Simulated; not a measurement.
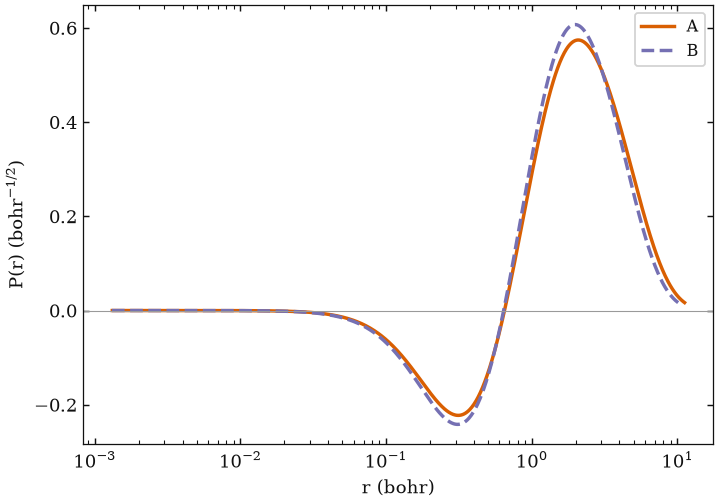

Two nuclei with the same 37 electrons, [Kr] 4d1 (4d3/2: 1), were computed: Sr⁺; Z = 38.2 with 37 electrons. Computed with the in-house radial solver: Dirac Kohn-Sham, PBE, spin-unpolarised, spherical densities, point nucleus.

The plot shows P(r) = r R(r) of the 4d3/2 orbital in both runs (large components where relativistic).

Assign A and B.

Answer. A is Sr⁺ (⟨r⟩ = 3.02 bohr, eigenvalue −5.58 eV); B is Z = 38.2 with 37 electrons (⟨r⟩ = 2.77 bohr, eigenvalue −7.26 eV). The larger nuclear charge pulls the orbital in.

Run times: of two timed runs behind this, the shorter needed 0.13 s of wall time and the longer 0.14 s, on one thread (processor not recorded).
